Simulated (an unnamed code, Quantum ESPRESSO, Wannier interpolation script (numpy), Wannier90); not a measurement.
# 2H MoSe2 monolayer: intrinsic spin Hall effect, part 2 of 3

Wanted: a Wannier model of 2H MoSe2 monolayer with spin–orbit coupling and its spin Hall conductivity.

Quantum ESPRESSO and Wannier90; PBE, plane waves, spinors with spin–orbit coupling; Wannier interpolation.

So far. Step 4 (The state with spin–orbit coupling): The run, held to time reversal, converged; its Fermi energy lies at 2.28 eV on this program's zero.

## (8) Subspace and localisation

Level of this step: PBE plane-wave DFT on spinors with spin-orbit coupling, PseudoDojo norm-conserving fully relativistic potentials; Wannier functions (Wannier90).

Wannier90 first disentangles the subspace, then fixes the gauge.

File w.win:

```
num_wann = 28
num_bands = 94
exclude_bands = 1-28
dis_win_max = 23.34
dis_froz_max = 6.04
dis_num_iter = 200
dis_conv_tol = 1e-7
dis_mix_ratio = 0.8
num_iter = 200
conv_tol = 1e-6
conv_window = 4
num_print_cycles = 50
guiding_centres = true
spinors = true
spn_formatted = true
write_u_matrices = true
begin projections
f=0.000000,-0.000000,0.500000:s;d
f=0.333333,0.666667,0.600822:s;p
f=0.333333,0.666667,0.399178:s;p
end projections
begin unit_cell_cart
ang
 3.31937627 -0.00000000 0.00000000
 -1.65968813 2.87466417 0.00000000
 0.00000000 0.00000000 16.55000000
end unit_cell_cart
begin atoms_frac
Mo 0.00000000 -0.00000000 0.50000000
Se 0.33333333 0.66666667 0.60082221
Se 0.33333333 0.66666667 0.39917779
end atoms_frac
mp_grid = 5 5 1
begin kpoints
 0.0000000000 0.0000000000 0.0000000000
 0.0000000000 0.2000000000 0.0000000000
 0.0000000000 0.4000000000 0.0000000000
 ... (the rest of the uniform mesh)
end kpoints
```

Run with:

```sh
$ OMP_NUM_THREADS=1 mpirun -n 4 wannier90.x w > wannier90.out
```

Output:

```text
[excerpt: banners, tables of k-points and intermediate centres left out]
                                    SYSTEM
                                    ------
                              Lattice Vectors (Ang)
                    a_1     3.319376  -0.000000   0.000000
                    a_2    -1.659688   2.874664   0.000000
                    a_3     0.000000   0.000000  16.550000
                   Unit Cell Volume:     157.92162  (Ang^3)
                        Reciprocal-Space Vectors (Ang^-1)
                    b_1     1.892881   1.092856  -0.000000
                    b_2     0.000000   2.185711  -0.000000
                    b_3    -0.000000  -0.000000   0.379649
 *----------------------------------------------------------------------------*
 |   Site       Fractional Coordinate          Cartesian Coordinate (Ang)     |
 +----------------------------------------------------------------------------+
 | mo   1   0.00000   0.00000   0.50000   |    0.00000   0.00000   8.27500    |
 | se   1   0.33333   0.66667   0.60082   |   -0.00000   1.91644   9.94361    |
 | se   2   0.33333   0.66667   0.39918   |   -0.00000   1.91644   6.60639    |
 *----------------------------------------------------------------------------*
                                ------------
[... cut ...]
  WF centre and spread   10  (  0.002793,  0.095663,  8.274999 )     1.27522531
  WF centre and spread   11  ( -0.027345, -0.058677, -8.275000 )     1.28040623
  WF centre and spread   12  ( -0.027328, -0.058679,  8.274999 )     1.28039365
  WF centre and spread   13  ( -0.421222,  2.168286, -6.796075 )     1.34232064
  WF centre and spread   14  ( -0.421221,  2.168268, -6.796089 )     1.34232425
  WF centre and spread   15  ( -0.012497,  1.949708, -6.063041 )     1.40675559
  WF centre and spread   16  ( -0.012516,  1.949717, -6.063044 )     1.40675712
  WF centre and spread   17  (  0.445500,  2.134251, -6.763747 )     1.35252022
  WF centre and spread   18  (  0.445505,  2.134256, -6.763741 )     1.35251219
  WF centre and spread   19  ( -0.006046,  1.409143, -6.729076 )     1.35128530
  WF centre and spread   20  ( -0.006037,  1.409141, -6.729064 )     1.35128763
  WF centre and spread   21  ( -0.421220,  2.168285,  6.796079 )     1.34232073
  WF centre and spread   22  ( -0.421224,  2.168273,  6.796080 )     1.34232453
  WF centre and spread   23  ( -0.012503,  1.949708,  6.063042 )     1.40675699
  WF centre and spread   24  ( -0.012506,  1.949711,  6.063042 )     1.40675415
  WF centre and spread   25  (  0.445502,  2.134252,  6.763742 )     1.35251962
  WF centre and spread   26  (  0.445502,  2.134257,  6.763748 )     1.35251321
  WF centre and spread   27  ( -0.006043,  1.409143,  6.729076 )     1.35128505
  WF centre and spread   28  ( -0.006042,  1.409143,  6.729071 )     1.35128865
  Sum of centres and spreads (  0.206247, 30.538499,  0.000010 )    52.90924023
         Spreads (Ang^2)       Omega I      =    32.802454030
        ================       Omega D      =    14.208965491
                               Omega OD     =     5.897820804
    Final Spread (Ang^2)       Omega Total  =    52.909240325
 Writing checkpoint file w.chk... done
 *---------------------------------------------------------------------------*
 |                               PLOTTING                                    |
 *---------------------------------------------------------------------------*
 *===========================================================================*
 *===========================================================================*
 All done: wannier90 exiting
```

Wannier90's subspace iteration was stopped at its cap, which is common practice; the check of the interpolation is the first test of the model.

Read from the output:

```yaml
gauge_invariant_spread: 32.80 Å²
diagonal_spread: 14.21 Å²
off_diagonal_spread: 5.898 Å²
total_spread: 52.91 Å²
```

## (9) Check of the interpolation

Before any sum the model is held against the path.

File w.win:

```
(the same file with)
geninterp = true
```

Run with:

```sh
$ OMP_NUM_THREADS=1 postw90.x w > geninterp.out
```

Output:

```text
[excerpt: banners, tables of k-points and intermediate centres left out]
                                    SYSTEM
                                    ------
                              Lattice Vectors (Ang)
                    a_1     3.319376  -0.000000   0.000000
                    a_2    -1.659688   2.874664   0.000000
                    a_3     0.000000   0.000000  16.550000
                   Unit Cell Volume:     157.92162  (Ang^3)
                        Reciprocal-Space Vectors (Ang^-1)
                    b_1     1.892881   1.092856  -0.000000
                    b_2     0.000000   2.185711  -0.000000
                    b_3    -0.000000  -0.000000   0.379649
 *----------------------------------------------------------------------------*
 |   Site       Fractional Coordinate          Cartesian Coordinate (Ang)     |
 +----------------------------------------------------------------------------+
 | mo   1   0.00000   0.00000   0.50000   |    0.00000   0.00000   8.27500    |
 | se   1   0.33333   0.66667   0.60082   |   -0.00000   1.91644   9.94361    |
 | se   2   0.33333   0.66667   0.39918   |   -0.00000   1.91644   6.60639    |
 *----------------------------------------------------------------------------*
 *-------------------------------- POSTW90 -----------------------------------*
 |  Number of Wannier Functions               :                28             |
 |  Number of electrons per state             :                 1             |
 |  Scissor shift applied to conduction bands :             0.000             |
 |  Number of valence bands                   :       not defined             |
 |  Fermi energy (eV)                         :             0.000             |
 |  Output verbosity (1=low, 5=high)          :                 1             |
[... cut ...]
 *----------------------------------------------------------------------------*
 *----------------------------------------------------------------------------*
 *------------------------Generic Band Interpolation--------------------------*
 |  Compute Properties at given k-points      :                 T             |
 |  Calculate band gradients                  :                 F             |
 |  Write data into a single file             :                 T             |
 *----------------------------------------------------------------------------*
 *---------------------------------- K-MESH ----------------------------------*
 +----------------------------------------------------------------------------+
 |                    Distance to Nearest-Neighbour Shells                    |
 |                    ------------------------------------                    |
 |          Shell             Distance (Ang^-1)          Multiplicity         |
 |          -----             -----------------          ------------         |
 +----------------------------------------------------------------------------+
 | The b-vectors are chosen automatically                                     |
 | The following shells are used:                       1,  2                 |
 +----------------------------------------------------------------------------+
 |                        Shell   # Nearest-Neighbours                        |
 |                        -----   --------------------                        |
 |                          1               2                                 |
 |                          2               6                                 |
 +----------------------------------------------------------------------------+
 | Completeness relation is fully satisfied [Eq. (B1), PRB 56, 12847 (1997)]  |
 +----------------------------------------------------------------------------+
 |                  b_k Vectors (Ang^-1) and Weights (Ang^2)                  |
 |                  ----------------------------------------                  |
 |            No.         b_k(x)      b_k(y)      b_k(z)        w_b           |
 |            ---        --------------------------------     --------        |
 +----------------------------------------------------------------------------+
 |                           b_k Directions (Ang^-1)                          |
 |                           -----------------------                          |
 |            No.           x           y           z                         |
 |            ---        --------------------------------                     |
 +----------------------------------------------------------------------------+
 Reading restart information from file w.chk :
 written on   at 23:13:10 ... done
 *---------------------------------------------------------------------------*
 |                      Generic Band Interpolation routines                  |
 *---------------------------------------------------------------------------*
 |                                All done.                                  |
 *---------------------------------------------------------------------------*
 *===========================================================================*
 *===========================================================================*
 All done: postw90 exiting
```

Wannier model against the run's bands. Electronic bands along the path, in eV, zero at the Fermi level; # counts the bands kept:

```tsv
point	#11	#12	#13	#14	#15	#16	#17	#18
Γ	-1.84	-1.84	-1.01	-1.01	1.92	1.92	2.18	2.18
M	-1.65	-1.65	-1.39	-1.39	1.03	1.03	1.56	1.56
K	-2.88	-2.80	0.43	0.45	1.72	1.73	1.93	2.01
Γ	-1.84	-1.84	-1.01	-1.01	1.92	1.92	2.18	2.18
```

The same for DFT:

```tsv
point	#11	#12	#13	#14	#15	#16	#17	#18
Γ	-1.84	-1.84	-1.01	-1.01	1.92	1.92	2.18	2.18
M	-1.51	-1.51	-1.40	-1.40	1.08	1.08	1.51	1.51
K	-2.88	-2.86	-0.87	-0.68	0.66	0.68	1.81	1.82
Γ	-1.84	-1.84	-1.01	-1.01	1.92	1.92	2.18	2.18
```

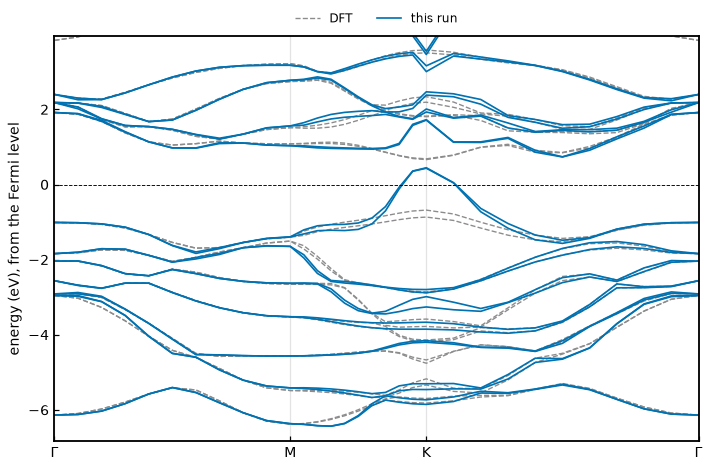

Electronic bands along the path; dashed: DFT.

This step gave:

- miss along the path near the Fermi energy, r.m.s.: 0.1597 eV
- miss along the path near the Fermi energy, largest: 1.301 eV

[end of part 2 of 3]

[Logs and program files are shortened in this print: banners, set-up blocks, solver, clock and traceback lines can be left out without a mark of their own.]

[Logs are printed without paths, hosts, clocks, repeated set-up lines and the standing remarks that a program may print on its own settings, such as how far it seeks lower states.]

[Hosts, paths, dates, database ids (printed as entryN), source tags and the programs' standing remarks are cut or masked in the printed files.]

[Where a cell is said to come from a database of computed structures, the database is the Materials Project.]

[Lattice constants of own cells that a recipe calls measured were typed without a cited source.]

[This study's Quantum ESPRESSO runs used version 7.5.]
